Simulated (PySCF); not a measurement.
**Run report: ZnN, single-point calculation**

System: ZnN, multiplicity 4.
Method: UHF/jorge-dzp-dkh (PySCF 2.14.0).

Some settings of this run were made unusual or wrong on purpose.

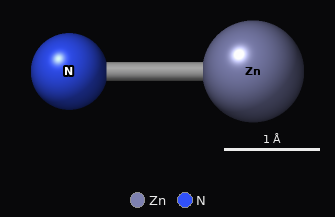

Fig. 1: The structure (ball-and-stick view, seen on its broad side). Sticks mark near contacts.

The input
```python
from pyscf import gto, scf

mol = gto.M(
    atom='Zn 0 0 0; N 0 0 1.937',
    basis='jorge-dzp-dkh',
    charge=0,
    spin=3,
    verbose=3,
)
mf = scf.UHF(mol)
mf = mf.sfx2c1e()
mf.damp = 0.95
mf.diis_start_cycle = 8
mf.kernel()
mf.dip_moment()
print('orbital energies (hartree):', [e[max(0, n-3):n+3].round(4) for e, n in zip(mf.mo_energy, mol.nelec)])
```

Launch command:
```bash
OMP_NUM_THREADS=1 python input.py
```

The program's output
```
WARN: HOMO -0.112533866789089 >= LUMO -0.198241649217991

WARN: HOMO -0.124980426098187 >= LUMO -0.185316640368376

WARN: HOMO -0.136353586333957 >= LUMO -0.172615272384755

WARN: HOMO -0.146766781380345 >= LUMO -0.160202848319412

converged SCF energy = -1848.48097434559  <S^2> = 3.8084345  2S+1 = 4.0291113
Dipole moment(X, Y, Z, Debye):  0.00000,  0.00000, -1.63463
orbital energies (hartree): [array([-0.5163, -0.505 , -0.3002,  0.0586,  0.0586,  0.1306]), array([-0.7762, -0.7268, -0.332 ,  0.0334,  0.0521,  0.0521])]
```

What the run reported

| quantity | value |
| --- | --- |
| outcome | converged |
| SCF energy | −1848.480974 hartree |
| ⟨S²⟩ | 3.808 |
| dipole moment | 1.63 D |
| hardware | 1 CPU thread, shared host |
| wall time | 1.4 s |

What went wrong

Some settings of this run were drawn to be unusual or wrong. It converged; results that depend on the unusual settings are not reference values.

Hardware: one thread of Arm Neoverse V1. The machine was shared with other jobs.
